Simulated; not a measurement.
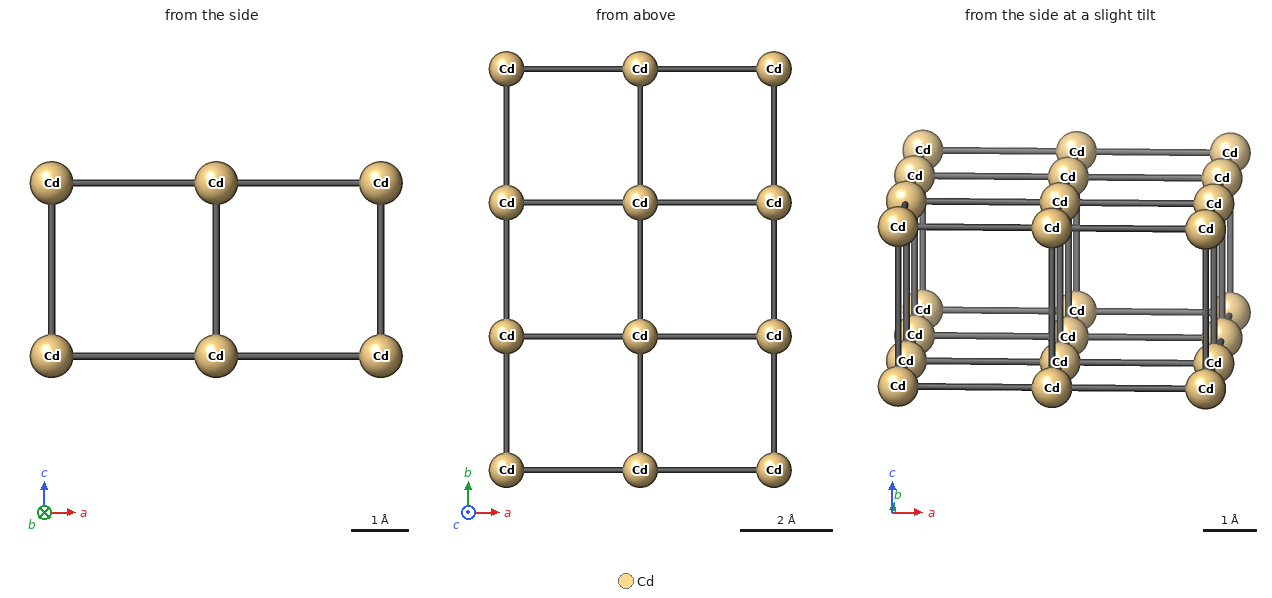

A ball-and-stick picture of a periodic sheet, seen from the side, from above and from the side at a slight tilt. The surface normal points up in side views; the vacuum is left out. 3×4 cells are drawn in the plane, with atoms at the edges repeated.

The cell holds 2 Cd.

Q: How far does the slab extend along the normal?

A: About 3.1 Å from the lowest to the highest atom.

Q: Name the atomic layers in order from the top face down.

A: Two planes: Cd / Cd.

Q: How are the atoms coordinated and connected?

A: About every Cd there are five Cd in a square pyramidal arrangement at about 2.9 to 3.1 Å. The contacts within bonding distance build Cd layers parallel to the surface.

The initial geometry was a structure type filled with this element by a generator (whether the element takes this form wasn't checked). The picture shows the end point of a geometry optimisation with the program, DFT PBE, scalar-relativistic, plane waves, PAW.

Cost: the PBE cell relaxation behind this (2 atoms in its input) took 78 s of wall time on one thread of Arm Neoverse V2, with a peak memory of 0.58 GiB. The host was shared with other jobs. The program was a development build.
